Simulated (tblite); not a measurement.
## Geometry relaxation, with input and output: CH10N3PSi2 (part 1 of 2)

System: CH10N3PSi2.
Method: GFN2-xTB geometry optimisation, gas phase (tblite 0.8.0).

It belongs to a series of runs on one base structure; here: H on Si replaced by NHSiH3.

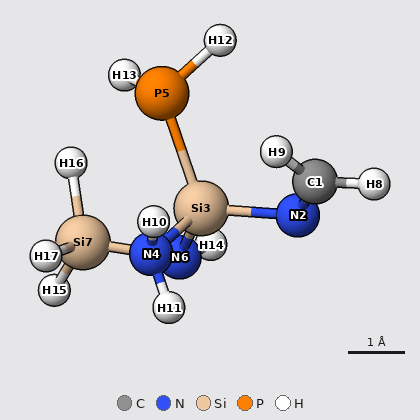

The starting structure (ball-and-stick view, seen at a tilt; atoms are numbered from 1 in the order of the input).

Key numbers:

```csv
quantity,value
outcome,converged
total energy,−599.1532 eV
hardware,"1 CPU thread, shared host"
wall time,1.4 s
peak memory,0.18 GiB
```

The input:
```
{"job": {"kind": "relax", "xc": "GFN2-xTB", "basis": "xTB"}, "charge": 0, "multiplicity": 1}
C     -2.540500     1.389600    -0.112600
N     -2.158700     0.184800    -0.246200
Si    -0.371100    -0.031000    -0.140900
N      0.329200     0.888000    -1.547200
P      0.482700     0.891500     1.667000
N      0.115500    -1.714800    -0.361700
Si     1.901700    -1.749400    -0.182800
H     -3.632300     1.562300    -0.159400
H     -1.872000     2.228300     0.038600
H      0.235900     1.906900    -1.378700
H     -0.069800     0.574400    -2.448300
H     -0.517500     1.409300     2.563400
H      1.310800    -0.042300     2.414000
H     -0.346300    -2.385500     0.251100
H      2.465500    -3.037100    -0.576300
H      2.249100    -1.413300     1.228600
H      2.410800    -0.649900    -1.018300
```

The first line tells a small driver script what to run in tblite; the rest is the geometry in Å.

Run as:
```bash
OMP_NUM_THREADS=1 python <driver script> task.json out
```

Log:
```
step      E/eV     max force
  0    -597.75650    1.942
  1    -598.01534    1.446
  2    -598.24957    1.614
  3    -598.36519    1.405
  4    -598.51974    1.215
  5    -598.60778    0.866
  6    -598.65012    0.456
  7    -598.68131    0.463
  8    -598.70563    0.457
  9    -598.73653    0.539
 10    -598.76549    0.471
 11    -598.79354    0.372
 12    -598.82122    0.420
 13    -598.84537    0.340
 14    -598.86065    0.294
 15    -598.87262    0.264
 16    -598.88438    0.291
 17    -598.89697    0.318
 18    -598.91339    0.343
 19    -598.93401    0.379
 20    -598.95708    0.453
 21    -598.97809    0.400
 22    -598.99241    0.245
 23    -599.00037    0.405
 24    -599.00703    0.191
 25    -599.01369    0.184
 26    -599.01957    0.211
 27    -599.02570    0.195
 28    -599.03146    0.180
 29    -599.03682    0.181
 30    -599.04215    0.196
 31    -599.04755    0.171
 32    -599.05288    0.191
 33    -599.05729    0.162
 34    -599.06097    0.136
 35    -599.06446    0.184
 36    -599.06917    0.229
 37    -599.07585    0.252
 38    -599.08313    0.205
 39    -599.08864    0.163
 40    -599.09153    0.125
 41    -599.09361    0.106
 42    -599.09594    0.107
 43    -599.09828    0.109
 44    -599.10025    0.103
 45    -599.10179    0.123
 46    -599.10322    0.104
 47    -599.10465    0.115
 48    -599.10591    0.065
 49    -599.10673    0.058
 50    -599.10720    0.055
 51    -599.10777    0.057
 52    -599.10856    0.101
 53    -599.10949    0.108
 54    -599.11028    0.082
 55    -599.11085    0.062
 56    -599.11133    0.056
 57    -599.11188    0.081
 58    -599.11253    0.093
 59    -599.11319    0.096
 60    -599.11388    0.071
 61    -599.11465    0.061
 62    -599.11568    0.128
 63    -599.11664    0.071
 64    -599.11762    0.108
 65    -599.11830    0.088
 66    -599.11921    0.075
 67    -599.11987    0.077
 68    -599.12069    0.125
 69    -599.12137    0.126
 70    -599.12217    0.103
 71    -599.12318    0.101
 72    -599.12465    0.094
 73    -599.12553    0.124
 74    -599.12678    0.130
 75    -599.12740    0.063
 76    -599.12875    0.090
 77    -599.12944    0.071
 78    -599.12994    0.051
 79    -599.13021    0.036
 80    -599.13042    0.035
 81    -599.13074    0.038
 82    -599.13095    0.033
 83    -599.13106    0.024
 84    -599.13112    0.019
 85    -599.13120    0.023
 86    -599.13135    0.044
 87    -599.13163    0.055
 88    -599.13207    0.107
 89    -599.13258    0.064
 90    -599.13306    0.078
 91    -599.13342    0.036
 92    -599.13372    0.046
 93    -599.13408    0.077
 94    -599.13471    0.083
 95    -599.13543    0.073
 96    -599.13611    0.091
 97    -599.13639    0.094
 98    -599.13687    0.073
 99    -599.13711    0.059
100    -599.13781    0.066
101    -599.13837    0.126
102    -599.13989    0.157
103    -599.14139    0.185
104    -599.13081    0.551
105    -599.14237    0.088
106    -599.14270    0.056
107    -599.14313    0.051
108    -599.14350    0.058
109    -599.14388    0.059
110    -599.14494    0.071
111    -599.14556    0.064
112    -599.14594    0.040
113    -599.14616    0.041
114    -599.14635    0.040
115    -599.14659    0.044
116    -599.14697    0.059
117    -599.14742    0.067
118    -599.14793    0.064
119    -599.14845    0.042
120    -599.14887    0.045
121    -599.14916    0.046
122    -599.14943    0.039
123    -599.14975    0.051
124    -599.15012    0.037
125    -599.15042    0.035
126    -599.15063    0.056
127    -599.15078    0.030
128    -599.15092    0.023
129    -599.15105    0.029
130    -599.15131    0.035
131    -599.15159    0.036
132    -599.15184    0.046
133    -599.15205    0.028
134    -599.15221    0.030
135    -599.15230    0.026
136    -599.15238    0.034
137    -599.15251    0.032
138    -599.15274    0.035
139    -599.15292    0.024
140    -599.15304    0.017
141    -599.15309    0.016
142    -599.15312    0.012
143    -599.15314    0.010
144    -599.15317    0.011
145    -599.15320    0.012
146    -599.15322    0.012
147    -599.15324    0.010
```

Trajectory as extended XYZ (Å, eV, eV/Å), 13 of the 148 frames kept, from step=0 to step=147:
```
17
Properties=species:S:1:pos:R:3:forces:R:3 step=0 energy=-597.75650
C    -2.5405    1.3896   -0.1126   -0.7370  -1.7320  -0.2740
N    -2.1587    0.1848   -0.2462    0.7980   1.2540   0.4430
Si   -0.3711   -0.0310   -0.1409   -0.6330  -0.4790  -1.4860
N     0.3292    0.8880   -1.5472   -0.8720  -0.3790   1.1410
P     0.4827    0.8915    1.6670    1.1140   1.3390   0.8590
N     0.1155   -1.7148   -0.3617    1.1300   0.5930   0.5340
Si    1.9017   -1.7494   -0.1828   -0.6160   0.2990  -0.1620
H    -3.6323    1.5623   -0.1594    0.6770   0.1470   0.0230
H    -1.8720    2.2283    0.0386   -0.0540   0.2620   0.1040
H     0.2359    1.9069   -1.3787    0.0260  -1.0090  -0.6000
H    -0.0698    0.5744   -2.4483    0.3720   0.6220   0.8430
H    -0.5175    1.4093    2.5634    0.5430  -1.1020  -0.4800
H     1.3108   -0.0423    2.4140   -1.4880   0.6090  -0.3800
H    -0.3463   -2.3855    0.2511    0.0240   0.3130  -0.4130
H     2.4655   -3.0371   -0.5763   -0.2720  -0.0360   0.0570
H     2.2491   -1.4133    1.2286    0.0590  -0.3430  -0.3340
H     2.4108   -0.6499   -1.0183   -0.0700  -0.3580   0.1230
17
Properties=species:S:1:pos:R:3:forces:R:3 step=12 energy=-598.82122
C    -2.5812    1.3358   -0.0516   -0.2420   0.0730  -0.0510
N    -2.0759    0.1955   -0.0598   -0.0470  -0.3080  -0.1840
Si   -0.3275    0.0715   -0.0872    0.0490   0.0160   0.4170
N     0.3072    0.8845   -1.4670    0.0770  -0.0370   0.1030
P     0.6027    1.1931    1.6401   -0.1570  -0.1150   0.0790
N     0.2200   -1.5541   -0.2329    0.2460  -0.1230  -0.0720
Si    1.9452   -1.7618   -0.1725    0.0460  -0.0410   0.0100
H    -3.6520    1.4774   -0.2063    0.1780  -0.1200   0.1620
H    -1.9810    2.2376    0.0853   -0.1260   0.2680   0.0430
H     0.2924    1.8897   -1.4065    0.0010   0.0210  -0.3270
H    -0.0069    0.5275   -2.3534    0.0600   0.2360  -0.1320
H    -0.5579    1.2110    2.3970   -0.0020   0.0980  -0.0290
H     1.0148    0.0310    2.2653    0.0700   0.1230   0.0220
H    -0.3551   -2.3169    0.0785   -0.1100   0.0960  -0.0200
H     2.2794   -3.1258   -0.5967   -0.1710   0.0920   0.0250
H     2.3903   -1.5526    1.2228    0.0850  -0.0780  -0.1720
H     2.4786   -0.7311   -1.0649    0.0430  -0.2010   0.1250
17
Properties=species:S:1:pos:R:3:forces:R:3 step=24 energy=-599.00703
C    -2.6701    1.2648   -0.0059    0.1520  -0.0570   0.0420
N    -2.0011    0.2143   -0.1196   -0.0090   0.0090   0.0470
Si   -0.2417    0.1986   -0.0839   -0.0630   0.0300  -0.0630
N     0.3891    0.9720   -1.5010    0.0410  -0.0300   0.0370
P     0.5337    1.3265    1.7077   -0.0650   0.0050   0.0340
N     0.2976   -1.4437   -0.1518   -0.1200   0.0930   0.0100
Si    1.9744   -1.8743   -0.1592   -0.1130  -0.0310  -0.0500
H    -3.7536    1.2343   -0.0692    0.0190  -0.0720  -0.0340
H    -2.2291    2.2573    0.1701   -0.0910  -0.0630   0.0370
H     0.3683    1.9780   -1.5737   -0.0120  -0.0890   0.0090
H     0.1188    0.5449   -2.3743    0.0790   0.1060   0.0250
H    -0.6745    1.2655    2.3943    0.0940   0.0230  -0.0650
H     1.0073    0.1952    2.3488    0.0120   0.0570  -0.0310
H    -0.4054   -2.1631   -0.0761    0.1420   0.1160   0.0080
H     1.9725   -3.2591   -0.6208    0.0260  -0.0560   0.0140
H     2.6327   -1.7445    1.1454   -0.1060  -0.0660   0.1450
H     2.6742   -0.9547   -1.0407    0.0140   0.0240  -0.1650
17
Properties=species:S:1:pos:R:3:forces:R:3 step=37 energy=-599.07585
C    -2.7228    1.1482    0.0490   -0.0520   0.0200   0.0370
N    -1.9221    0.2106   -0.1413   -0.0850  -0.0770  -0.0210
Si   -0.1722    0.3008   -0.0935   -0.0760   0.0790   0.0620
N     0.4892    1.0651   -1.4948    0.0760   0.0070   0.0190
P     0.5161    1.4887    1.7072    0.1120  -0.1440  -0.1740
N     0.3259   -1.3522   -0.1412    0.0490   0.1020  -0.0520
Si    1.9472   -1.9516   -0.1831   -0.0310   0.0560  -0.0640
H    -3.7990    0.9757   -0.0316    0.2100  -0.0150  -0.0260
H    -2.4229    2.1723    0.3136   -0.0540  -0.0480   0.0300
H     0.4305    2.0645   -1.6015   -0.0070  -0.0010   0.0330
H     0.3143    0.6054   -2.3729    0.0270   0.0250  -0.0260
H    -0.6893    1.3432    2.3618   -0.1050   0.0230   0.0550
H     1.0386    0.3751    2.3414    0.0430   0.0780  -0.0010
H    -0.4180   -2.0251   -0.1239   -0.0790  -0.0490   0.0210
H     1.8254   -3.3420   -0.6182   -0.0140  -0.0530  -0.0050
H     2.5290   -1.9049    1.1665    0.0410   0.0550  -0.0480
H     2.7231   -1.1616   -1.1475   -0.0570  -0.0580   0.1620
17
Properties=species:S:1:pos:R:3:forces:R:3 step=49 energy=-599.10673
C    -2.7524    1.0616    0.0777    0.0410  -0.0130   0.0050
N    -1.9066    0.1857   -0.1903   -0.0150   0.0080  -0.0470
Si   -0.1612    0.3242   -0.1188   -0.0310   0.0040  -0.0370
N     0.5644    1.1188   -1.4701   -0.0270   0.0080  -0.0120
P     0.5368    1.5506    1.6413   -0.0180  -0.0020   0.0060
N     0.2948   -1.3377   -0.2258   -0.0090   0.0160   0.0330
Si    1.8906   -1.9952   -0.1955    0.0010   0.0100   0.0300
H    -3.8094    0.8429   -0.0494    0.0030  -0.0020  -0.0080
H    -2.5102    2.0640    0.4508   -0.0150   0.0210   0.0400
H     0.4634    2.1173   -1.5522    0.0230   0.0260   0.0100
H     0.4667    0.6841   -2.3730    0.0010  -0.0160   0.0140
H    -0.6532    1.4149    2.3404    0.0380  -0.0110  -0.0090
H     1.1191    0.4959    2.3186   -0.0050   0.0000  -0.0210
H    -0.4748   -1.9732   -0.0971    0.0310  -0.0480  -0.0110
H     1.7369   -3.3944   -0.5969   -0.0110   0.0040   0.0110
H     2.4671   -1.9119    1.1549    0.0080  -0.0090   0.0040
H     2.7211   -1.2356   -1.1244   -0.0150   0.0040  -0.0080
17
Properties=species:S:1:pos:R:3:forces:R:3 step=61 energy=-599.11465
C    -2.7769    1.0348    0.0882    0.0120  -0.0010   0.0600
N    -1.9172    0.2069   -0.2695    0.0050  -0.0350  -0.0370
Si   -0.1760    0.3352   -0.1493    0.0420  -0.0030   0.0220
N     0.5822    1.1382   -1.4749    0.0010  -0.0010  -0.0140
P     0.5359    1.5746    1.5986    0.0040   0.0140  -0.0190
N     0.2866   -1.3288   -0.2010   -0.0020  -0.0150   0.0010
Si    1.8770   -2.0008   -0.1710   -0.0150  -0.0030  -0.0140
H    -3.8305    0.8158   -0.0734    0.0430   0.0380  -0.0220
H    -2.5492    1.9861    0.5868   -0.0380  -0.0040   0.0120
H     0.5168    2.1416   -1.5342    0.0090  -0.0060   0.0030
H     0.5233    0.7250   -2.3900   -0.0280  -0.0290  -0.0070
H    -0.6218    1.4167    2.3367   -0.0510  -0.0190   0.0180
H     1.1570    0.5345    2.2604    0.0180  -0.0190  -0.0150
H    -0.4737   -1.9821   -0.1103   -0.0290   0.0500  -0.0050
H     1.6897   -3.4021   -0.5581    0.0210   0.0260   0.0130
H     2.4712   -1.9260    1.1720   -0.0050   0.0140  -0.0020
H     2.6986   -1.2574   -1.1209    0.0150  -0.0060   0.0070
```

Hardware used: one thread of Arm Neoverse V1. The machine was shared with other jobs.
